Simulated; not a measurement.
# CH₇BFOP: molecular dynamics (part 1 of 3)

System: CH₇BFOP.
Method: RHF/6-31G*.

It belongs to a series of runs on one base structure; here: dynamics from the highest image of the converged band.

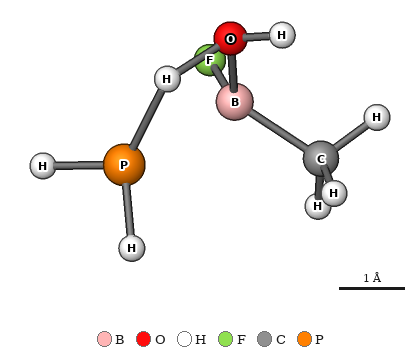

Figure 1. The input geometry (ball-and-stick view, seen at a tilt).

Input:
```yaml
crystal:
  periodic: [false, false, false]
  atoms:
    - { symbol: B, position_ang: [-0.032739, 0.163186, 0.032991] }
    - { symbol: O, position_ang: [-0.02101, -0.327082, 1.496101] }
    - { symbol: H, position_ang: [-0.842327, -0.693221, 1.805331] }
    - { symbol: F, position_ang: [1.003004, -0.389229, -0.635631] }
    - { symbol: C, position_ang: [-1.473648, 0.126983, -0.646288] }
    - { symbol: H, position_ang: [-1.806975, -0.904052, -0.768764] }
    - { symbol: H, position_ang: [-2.23773, 0.650717, -0.074389] }
    - { symbol: H, position_ang: [-1.449028, 0.570023, -1.637059] }
    - { symbol: P, position_ang: [0.549696, 2.081316, 0.834111] }
    - { symbol: H, position_ang: [-0.319388, 3.166578, 0.765911] }
    - { symbol: H, position_ang: [1.7888, 2.651822, 0.563377] }
    - { symbol: H, position_ang: [0.291748, 0.821358, 1.907609] }
basis:
  gaussian: { orbitals: "6-31G*" }
hamiltonian:
  xc: hf
md:
  timestep: 0.5
  n_steps: 200
  ensemble: nve
  temperature: 300.0
  initial_velocities: maxwell_boltzmann
  seed: 8633
```

Run on 1 thread of Arm Neoverse V2, 24 GiB of memory available, shared host.

Launched with:
```bash
dft run input.yaml --threads 1 --pin off --max-ram 2048MiB --backend cpu --events-out ev --progress --plain --runs-dir out
```

Output:
```
Engine: dft, aarch64-unknown-linux-gnu
Functional definition: HF
  exchange = exact_x
  correlation = 0
1014 factors; integrals over basis functions are off by at most 6.1e-4 eV
mean field evaluation 1: about -15823.9306 eV, gradient 3.8e1 eV
mean field evaluation 2: about -15824.0022 eV, gradient 3.8e1 eV
mean field evaluation 4: about -15827.2253 eV, gradient 3.8e0 eV
mean field evaluation 8: about -15827.2743 eV, gradient 2.9e-4 eV
mean field -15827.27434677 eV, -581.6416041319 hartree, gradient 1.0e-5 eV, S^2 0.000000; 0 other end points of the search recorded, 0 dependent functions left out
the calculation of the forces begins
reference -15827.27434677 eV, -581.6416041319 hartree; 25, 25 occupied and 68, 68 virtual orbitals, 1014 factors
md step     0: t =     0.00 fs  T =   300.0 K  F+E_penalty+E_count = -15827.27434677 eV  E_kin = 0.387780 eV  conserved = -15826.88656677 eV  (34 SCF iters)
these checks for a lower state are left out or cut short: starts, cluster_reference, orbital_swaps, neighbouring_geometries, increment
1014 factors; integrals over basis functions are off by at most 5.9e-4 eV
mean field evaluation 16: about -15827.2708 eV, gradient 7.8e-4 eV
mean field -15827.27081139 eV, -581.6414742090 hartree, gradient 2.2e-5 eV, S^2 0.000000; 0 other end points of the search recorded, 0 dependent functions left out
the calculation of the forces begins
reference -15827.27081139 eV, -581.6414742090 hartree; 25, 25 occupied and 68, 68 virtual orbitals, 1014 factors
md step     1: t =     0.50 fs  T =   297.3 K  F+E_penalty+E_count = -15827.27081139 eV  E_kin = 0.384310 eV  conserved = -15826.88650091 eV  (33 SCF iters)
[... from here on the SCF iterations and repeated set-up lines of each step are left out, up to the last step ...]
md step     2: t =     1.00 fs  T =   290.1 K  F+E_penalty+E_count = -15827.26131682 eV  E_kin = 0.374995 eV  conserved = -15826.88632134 eV  (33 SCF iters)
md step     3: t =     1.50 fs  T =   280.5 K  F+E_penalty+E_count = -15827.24871455 eV  E_kin = 0.362625 eV  conserved = -15826.88608988 eV  (33 SCF iters)
md step     4: t =     2.00 fs  T =   271.4 K  F+E_penalty+E_count = -15827.23670312 eV  E_kin = 0.350827 eV  conserved = -15826.88587635 eV  (32 SCF iters)
md step     5: t =     2.50 fs  T =   265.4 K  F+E_penalty+E_count = -15827.22874984 eV  E_kin = 0.343013 eV  conserved = -15826.88573643 eV  (33 SCF iters)
md step     6: t =     3.00 fs  T =   264.2 K  F+E_penalty+E_count = -15827.22722727 eV  E_kin = 0.341526 eV  conserved = -15826.88570127 eV  (33 SCF iters)
md step     7: t =     3.50 fs  T =   268.6 K  F+E_penalty+E_count = -15827.23294150 eV  E_kin = 0.347160 eV  conserved = -15826.88578107 eV  (33 SCF iters)
md step     8: t =     4.00 fs  T =   277.8 K  F+E_penalty+E_count = -15827.24502730 eV  E_kin = 0.359052 eV  conserved = -15826.88597556 eV  (32 SCF iters)
md step     9: t =     4.50 fs  T =   289.9 K  F+E_penalty+E_count = -15827.26102815 eV  E_kin = 0.374738 eV  conserved = -15826.88628991 eV  (33 SCF iters)
md step    10: t =     5.00 fs  T =   301.9 K  F+E_penalty+E_count = -15827.27694410 eV  E_kin = 0.390214 eV  conserved = -15826.88673039 eV  (33 SCF iters)
md step    11: t =     5.50 fs  T =   309.5 K  F+E_penalty+E_count = -15827.28731895 eV  E_kin = 0.400064 eV  conserved = -15826.88725535 eV  (33 SCF iters)
md step    12: t =     6.00 fs  T =   308.2 K  F+E_penalty+E_count = -15827.28606686 eV  E_kin = 0.398383 eV  conserved = -15826.88768435 eV  (32 SCF iters)
md step    13: t =     6.50 fs  T =   295.2 K  F+E_penalty+E_count = -15827.26925227 eV  E_kin = 0.381595 eV  conserved = -15826.88765737 eV  (33 SCF iters)
md step    14: t =     7.00 fs  T =   273.3 K  F+E_penalty+E_count = -15827.24010611 eV  E_kin = 0.353254 eV  conserved = -15826.88685193 eV  (32 SCF iters)
md step    15: t =     7.50 fs  T =   253.3 K  F+E_penalty+E_count = -15827.21288223 eV  E_kin = 0.327384 eV  conserved = -15826.88549800 eV  (33 SCF iters)
md step    16: t =     8.00 fs  T =   250.6 K  F+E_penalty+E_count = -15827.20854308 eV  E_kin = 0.323946 eV  conserved = -15826.88459734 eV  (33 SCF iters)
md step    17: t =     8.50 fs  T =   274.8 K  F+E_penalty+E_count = -15827.24025064 eV  E_kin = 0.355181 eV  conserved = -15826.88506950 eV  (33 SCF iters)
md step    18: t =     9.00 fs  T =   320.5 K  F+E_penalty+E_count = -15827.30083909 eV  E_kin = 0.414214 eV  conserved = -15826.88662490 eV  (33 SCF iters)
md step    19: t =     9.50 fs  T =   370.6 K  F+E_penalty+E_count = -15827.36707356 eV  E_kin = 0.478995 eV  conserved = -15826.88807838 eV  (32 SCF iters)
md step    20: t =    10.00 fs  T =   408.4 K  F+E_penalty+E_count = -15827.41650368 eV  E_kin = 0.527890 eV  conserved = -15826.88861355 eV  (35 SCF iters)
md step    21: t =    10.50 fs  T =   426.7 K  F+E_penalty+E_count = -15827.43983332 eV  E_kin = 0.551579 eV  conserved = -15826.88825467 eV  (32 SCF iters)
md step    22: t =    11.00 fs  T =   428.6 K  F+E_penalty+E_count = -15827.44144227 eV  E_kin = 0.554003 eV  conserved = -15826.88743955 eV  (33 SCF iters)
md step    23: t =    11.50 fs  T =   423.0 K  F+E_penalty+E_count = -15827.43330784 eV  E_kin = 0.546746 eV  conserved = -15826.88656165 eV  (33 SCF iters)
md step    24: t =    12.00 fs  T =   420.2 K  F+E_penalty+E_count = -15827.42896777 eV  E_kin = 0.543133 eV  conserved = -15826.88583456 eV  (33 SCF iters)
md step    25: t =    12.50 fs  T =   429.0 K  F+E_penalty+E_count = -15827.43992814 eV  E_kin = 0.554580 eV  conserved = -15826.88534830 eV  (33 SCF iters)
md step    26: t =    13.00 fs  T =   455.5 K  F+E_penalty+E_count = -15827.47395473 eV  E_kin = 0.588794 eV  conserved = -15826.88516044 eV  (33 SCF iters)
md step    27: t =    13.50 fs  T =   501.8 K  F+E_penalty+E_count = -15827.53398575 eV  E_kin = 0.648631 eV  conserved = -15826.88535496 eV  (33 SCF iters)
md step    28: t =    14.00 fs  T =   565.4 K  F+E_penalty+E_count = -15827.61682260 eV  E_kin = 0.730778 eV  conserved = -15826.88604496 eV  (32 SCF iters)
md step    29: t =    14.50 fs  T =   637.7 K  F+E_penalty+E_count = -15827.71162074 eV  E_kin = 0.824327 eV  conserved = -15826.88729399 eV  (32 SCF iters)
md step    30: t =    15.00 fs  T =   704.4 K  F+E_penalty+E_count = -15827.79947389 eV  E_kin = 0.910554 eV  conserved = -15826.88891993 eV  (31 SCF iters)
md step    31: t =    15.50 fs  T =   748.0 K  F+E_penalty+E_count = -15827.85704005 eV  E_kin = 0.966814 eV  conserved = -15826.89022646 eV  (31 SCF iters)
md step    32: t =    16.00 fs  T =   756.5 K  F+E_penalty+E_count = -15827.86778741 eV  E_kin = 0.977789 eV  conserved = -15826.88999839 eV  (31 SCF iters)
md step    33: t =    16.50 fs  T =   736.5 K  F+E_penalty+E_count = -15827.83955246 eV  E_kin = 0.952058 eV  conserved = -15826.88749479 eV  (31 SCF iters)
md step    34: t =    17.00 fs  T =   718.3 K  F+E_penalty+E_count = -15827.81276670 eV  E_kin = 0.928533 eV  conserved = -15826.88423375 eV  (31 SCF iters)
md step    35: t =    17.50 fs  T =   737.0 K  F+E_penalty+E_count = -15827.83608440 eV  E_kin = 0.952603 eV  conserved = -15826.88348166 eV  (31 SCF iters)
md step    36: t =    18.00 fs  T =   800.2 K  F+E_penalty+E_count = -15827.92048839 eV  E_kin = 1.034382 eV  conserved = -15826.88610671 eV  (32 SCF iters)
md step    37: t =    18.50 fs  T =   880.6 K  F+E_penalty+E_count = -15828.02750307 eV  E_kin = 1.138206 eV  conserved = -15826.88929675 eV  (32 SCF iters)
md step    38: t =    19.00 fs  T =   941.9 K  F+E_penalty+E_count = -15828.10797990 eV  E_kin = 1.217457 eV  conserved = -15826.89052323 eV  (32 SCF iters)
md step    39: t =    19.50 fs  T =   967.1 K  F+E_penalty+E_count = -15828.13983094 eV  E_kin = 1.250074 eV  conserved = -15826.88975721 eV  (32 SCF iters)
md step    40: t =    20.00 fs  T =   961.9 K  F+E_penalty+E_count = -15828.13150503 eV  E_kin = 1.243356 eV  conserved = -15826.88814922 eV  (32 SCF iters)
md step    41: t =    20.50 fs  T =   943.5 K  F+E_penalty+E_count = -15828.10619834 eV  E_kin = 1.219581 eV  conserved = -15826.88661698 eV  (32 SCF iters)
md step    42: t =    21.00 fs  T =   929.8 K  F+E_penalty+E_count = -15828.08743278 eV  E_kin = 1.201850 eV  conserved = -15826.88558291 eV  (32 SCF iters)
md step    43: t =    21.50 fs  T =   933.3 K  F+E_penalty+E_count = -15828.09158278 eV  E_kin = 1.206390 eV  conserved = -15826.88519288 eV  (32 SCF iters)
md step    44: t =    22.00 fs  T =   958.8 K  F+E_penalty+E_count = -15828.12491629 eV  E_kin = 1.239404 eV  conserved = -15826.88551198 eV  (32 SCF iters)
md step    45: t =    22.50 fs  T =  1002.5 K  F+E_penalty+E_count = -15828.18237296 eV  E_kin = 1.295797 eV  conserved = -15826.88657626 eV  (32 SCF iters)
md step    46: t =    23.00 fs  T =  1051.4 K  F+E_penalty+E_count = -15828.24730025 eV  E_kin = 1.359004 eV  conserved = -15826.88829642 eV  (32 SCF iters)
md step    47: t =    23.50 fs  T =  1085.7 K  F+E_penalty+E_count = -15828.29363655 eV  E_kin = 1.403427 eV  conserved = -15826.89020921 eV  (31 SCF iters)
md step    48: t =    24.00 fs  T =  1085.3 K  F+E_penalty+E_count = -15828.29410722 eV  E_kin = 1.402883 eV  conserved = -15826.89122444 eV  (31 SCF iters)
md step    49: t =    24.50 fs  T =  1042.3 K  F+E_penalty+E_count = -15828.23720458 eV  E_kin = 1.347213 eV  conserved = -15826.88999179 eV  (31 SCF iters)
md step    50: t =    25.00 fs  T =   974.0 K  F+E_penalty+E_count = -15828.14562060 eV  E_kin = 1.259010 eV  conserved = -15826.88661097 eV  (31 SCF iters)
md step    51: t =    25.50 fs  T =   918.6 K  F+E_penalty+E_count = -15828.07137764 eV  E_kin = 1.187359 eV  conserved = -15826.88401913 eV  (31 SCF iters)
md step    52: t =    26.00 fs  T =   903.2 K  F+E_penalty+E_count = -15828.05255335 eV  E_kin = 1.167462 eV  conserved = -15826.88509138 eV  (32 SCF iters)
md step    53: t =    26.50 fs  T =   917.1 K  F+E_penalty+E_count = -15828.07384021 eV  E_kin = 1.185414 eV  conserved = -15826.88842581 eV  (32 SCF iters)
md step    54: t =    27.00 fs  T =   924.5 K  F+E_penalty+E_count = -15828.08550038 eV  E_kin = 1.194991 eV  conserved = -15826.89050905 eV  (32 SCF iters)
md step    55: t =    27.50 fs  T =   899.8 K  F+E_penalty+E_count = -15828.05317073 eV  E_kin = 1.163051 eV  conserved = -15826.89011995 eV  (32 SCF iters)
md step    56: t =    28.00 fs  T =   843.5 K  F+E_penalty+E_count = -15827.97864068 eV  E_kin = 1.090333 eV  conserved = -15826.88830787 eV  (32 SCF iters)
md step    57: t =    28.50 fs  T =   774.1 K  F+E_penalty+E_count = -15827.88700482 eV  E_kin = 1.000619 eV  conserved = -15826.88638572 eV  (32 SCF iters)
md step    58: t =    29.00 fs  T =   713.3 K  F+E_penalty+E_count = -15827.80709348 eV  E_kin = 0.922043 eV  conserved = -15826.88505024 eV  (32 SCF iters)
md step    59: t =    29.50 fs  T =   677.2 K  F+E_penalty+E_count = -15827.75979501 eV  E_kin = 0.875309 eV  conserved = -15826.88448625 eV  (32 SCF iters)
md step    60: t =    30.00 fs  T =   672.7 K  F+E_penalty+E_count = -15827.75419828 eV  E_kin = 0.869532 eV  conserved = -15826.88466635 eV  (32 SCF iters)
md step    61: t =    30.50 fs  T =   697.8 K  F+E_penalty+E_count = -15827.78749613 eV  E_kin = 0.901961 eV  conserved = -15826.88553463 eV  (32 SCF iters)
md step    62: t =    31.00 fs  T =   741.8 K  F+E_penalty+E_count = -15827.84588648 eV  E_kin = 0.958862 eV  conserved = -15826.88702432 eV  (32 SCF iters)
md step    63: t =    31.50 fs  T =   787.0 K  F+E_penalty+E_count = -15827.90621073 eV  E_kin = 1.017321 eV  conserved = -15826.88888937 eV  (33 SCF iters)
md step    64: t =    32.00 fs  T =   812.7 K  F+E_penalty+E_count = -15827.94083450 eV  E_kin = 1.050442 eV  conserved = -15826.89039295 eV  (31 SCF iters)
md step    65: t =    32.50 fs  T =   804.3 K  F+E_penalty+E_count = -15827.92988952 eV  E_kin = 1.039656 eV  conserved = -15826.89023364 eV  (31 SCF iters)
md step    66: t =    33.00 fs  T =   768.0 K  F+E_penalty+E_count = -15827.88028518 eV  E_kin = 0.992688 eV  conserved = -15826.88759686 eV  (31 SCF iters)
md step    67: t =    33.50 fs  T =   735.3 K  F+E_penalty+E_count = -15827.83461390 eV  E_kin = 0.950419 eV  conserved = -15826.88419441 eV  (31 SCF iters)
md step    68: t =    34.00 fs  T =   742.5 K  F+E_penalty+E_count = -15827.84347242 eV  E_kin = 0.959817 eV  conserved = -15826.88365529 eV  (32 SCF iters)
md step    69: t =    34.50 fs  T =   795.2 K  F+E_penalty+E_count = -15827.91456074 eV  E_kin = 1.027858 eV  conserved = -15826.88670233 eV  (32 SCF iters)
md step    70: t =    35.00 fs  T =   861.1 K  F+E_penalty+E_count = -15828.00306005 eV  E_kin = 1.113092 eV  conserved = -15826.88996834 eV  (32 SCF iters)
md step    71: t =    35.50 fs  T =   903.1 K  F+E_penalty+E_count = -15828.05820258 eV  E_kin = 1.167406 eV  conserved = -15826.89079698 eV  (31 SCF iters)
md step    72: t =    36.00 fs  T =   908.1 K  F+E_penalty+E_count = -15828.06330249 eV  E_kin = 1.173804 eV  conserved = -15826.88949874 eV  (31 SCF iters)
md step    73: t =    36.50 fs  T =   887.4 K  F+E_penalty+E_count = -15828.03466232 eV  E_kin = 1.147108 eV  conserved = -15826.88755420 eV  (33 SCF iters)
md step    74: t =    37.00 fs  T =   862.4 K  F+E_penalty+E_count = -15828.00071802 eV  E_kin = 1.114723 eV  conserved = -15826.88599488 eV  (33 SCF iters)
md step    75: t =    37.50 fs  T =   851.3 K  F+E_penalty+E_count = -15827.98560569 eV  E_kin = 1.100432 eV  conserved = -15826.88517357 eV  (33 SCF iters)
md step    76: t =    38.00 fs  T =   864.5 K  F+E_penalty+E_count = -15828.00253357 eV  E_kin = 1.117439 eV  conserved = -15826.88509486 eV  (33 SCF iters)
md step    77: t =    38.50 fs  T =   903.0 K  F+E_penalty+E_count = -15828.05291414 eV  E_kin = 1.167205 eV  conserved = -15826.88570888 eV  (34 SCF iters)
md step    78: t =    39.00 fs  T =   959.3 K  F+E_penalty+E_count = -15828.12700753 eV  E_kin = 1.240023 eV  conserved = -15826.88698442 eV  (33 SCF iters)
md step    79: t =    39.50 fs  T =  1018.3 K  F+E_penalty+E_count = -15828.20494354 eV  E_kin = 1.316200 eV  conserved = -15826.88874351 eV  (33 SCF iters)
md step    80: t =    40.00 fs  T =  1060.0 K  F+E_penalty+E_count = -15828.26054661 eV  E_kin = 1.370217 eV  conserved = -15826.89032953 eV  (32 SCF iters)
md step    81: t =    40.50 fs  T =  1069.1 K  F+E_penalty+E_count = -15828.27245395 eV  E_kin = 1.381982 eV  conserved = -15826.89047165 eV  (31 SCF iters)
md step    82: t =    41.00 fs  T =  1048.1 K  F+E_penalty+E_count = -15828.24299198 eV  E_kin = 1.354802 eV  conserved = -15826.88819039 eV  (32 SCF iters)
md step    83: t =    41.50 fs  T =  1025.1 K  F+E_penalty+E_count = -15828.20987089 eV  E_kin = 1.325056 eV  conserved = -15826.88481525 eV  (32 SCF iters)
md step    84: t =    42.00 fs  T =  1036.6 K  F+E_penalty+E_count = -15828.22381040 eV  E_kin = 1.339961 eV  conserved = -15826.88384937 eV  (34 SCF iters)
md step    85: t =    42.50 fs  T =  1092.7 K  F+E_penalty+E_count = -15828.29888564 eV  E_kin = 1.412418 eV  conserved = -15826.88646750 eV  (32 SCF iters)
md step    86: t =    43.00 fs  T =  1165.8 K  F+E_penalty+E_count = -15828.39660716 eV  E_kin = 1.506941 eV  conserved = -15826.88966654 eV  (32 SCF iters)
md step    87: t =    43.50 fs  T =  1219.7 K  F+E_penalty+E_count = -15828.46725745 eV  E_kin = 1.576577 eV  conserved = -15826.89068007 eV  (32 SCF iters)
md step    88: t =    44.00 fs  T =  1238.9 K  F+E_penalty+E_count = -15828.49106070 eV  E_kin = 1.601415 eV  conserved = -15826.88964617 eV  (32 SCF iters)
md step    89: t =    44.50 fs  T =  1231.4 K  F+E_penalty+E_count = -15828.47965887 eV  E_kin = 1.591658 eV  conserved = -15826.88800107 eV  (32 SCF iters)
md step    90: t =    45.00 fs  T =  1214.3 K  F+E_penalty+E_count = -15828.45627384 eV  E_kin = 1.569541 eV  conserved = -15826.88673329 eV  (33 SCF iters)
md step    91: t =    45.50 fs  T =  1202.2 K  F+E_penalty+E_count = -15828.44010397 eV  E_kin = 1.554000 eV  conserved = -15826.88610354 eV  (32 SCF iters)
md step    92: t =    46.00 fs  T =  1203.0 K  F+E_penalty+E_count = -15828.44109479 eV  E_kin = 1.555062 eV  conserved = -15826.88603251 eV  (33 SCF iters)
md step    93: t =    46.50 fs  T =  1217.6 K  F+E_penalty+E_count = -15828.46032372 eV  E_kin = 1.573886 eV  conserved = -15826.88643752 eV  (33 SCF iters)
md step    94: t =    47.00 fs  T =  1240.7 K  F+E_penalty+E_count = -15828.49108910 eV  E_kin = 1.603773 eV  conserved = -15826.88731631 eV  (34 SCF iters)
md step    95: t =    47.50 fs  T =  1261.6 K  F+E_penalty+E_count = -15828.51931083 eV  E_kin = 1.630693 eV  conserved = -15826.88861760 eV  (33 SCF iters)
md step    96: t =    48.00 fs  T =  1265.0 K  F+E_penalty+E_count = -15828.52512859 eV  E_kin = 1.635159 eV  conserved = -15826.88996953 eV  (34 SCF iters)
md step    97: t =    48.50 fs  T =  1237.1 K  F+E_penalty+E_count = -15828.48957690 eV  E_kin = 1.599121 eV  conserved = -15826.89045582 eV  (34 SCF iters)
md step    98: t =    49.00 fs  T =  1175.7 K  F+E_penalty+E_count = -15828.40874348 eV  E_kin = 1.519734 eV  conserved = -15826.88900996 eV  (34 SCF iters)
md step    99: t =    49.50 fs  T =  1100.1 K  F+E_penalty+E_count = -15828.30791774 eV  E_kin = 1.421955 eV  conserved = -15826.88596302 eV  (34 SCF iters)
md step   100: t =    50.00 fs  T =  1044.1 K  F+E_penalty+E_count = -15828.23368777 eV  E_kin = 1.349653 eV  conserved = -15826.88403435 eV  (33 SCF iters)
md step   101: t =    50.50 fs  T =  1027.9 K  F+E_penalty+E_count = -15828.21418257 eV  E_kin = 1.328692 eV  conserved = -15826.88549050 eV  (34 SCF iters)
md step   102: t =    51.00 fs  T =  1036.4 K  F+E_penalty+E_count = -15828.22830440 eV  E_kin = 1.339613 eV  conserved = -15826.88869105 eV  (33 SCF iters)
md step   103: t =    51.50 fs  T =  1035.1 K  F+E_penalty+E_count = -15828.22838021 eV  E_kin = 1.337957 eV  conserved = -15826.89042300 eV  (34 SCF iters)
md step   104: t =    52.00 fs  T =  1002.7 K  F+E_penalty+E_count = -15828.18590119 eV  E_kin = 1.296109 eV  conserved = -15826.88979229 eV  (34 SCF iters)
md step   105: t =    52.50 fs  T =   943.2 K  F+E_penalty+E_count = -15828.10709767 eV  E_kin = 1.219116 eV  conserved = -15826.88798139 eV  (34 SCF iters)
md step   106: t =    53.00 fs  T =   875.3 K  F+E_penalty+E_count = -15828.01767798 eV  E_kin = 1.131421 eV  conserved = -15826.88625655 eV  (34 SCF iters)
md step   107: t =    53.50 fs  T =   819.1 K  F+E_penalty+E_count = -15827.94384503 eV  E_kin = 1.058706 eV  conserved = -15826.88513946 eV  (34 SCF iters)
md step   108: t =    54.00 fs  T =   788.0 K  F+E_penalty+E_count = -15827.90323839 eV  E_kin = 1.018581 eV  conserved = -15826.88465785 eV  (34 SCF iters)
md step   109: t =    54.50 fs  T =   788.1 K  F+E_penalty+E_count = -15827.90352349 eV  E_kin = 1.018756 eV  conserved = -15826.88476793 eV  (34 SCF iters)
```

The run behind this (12 atoms in its input) took 6.1 min on one thread of Arm Neoverse V2. The machine was shared, so the time is rough. The program was a development build.
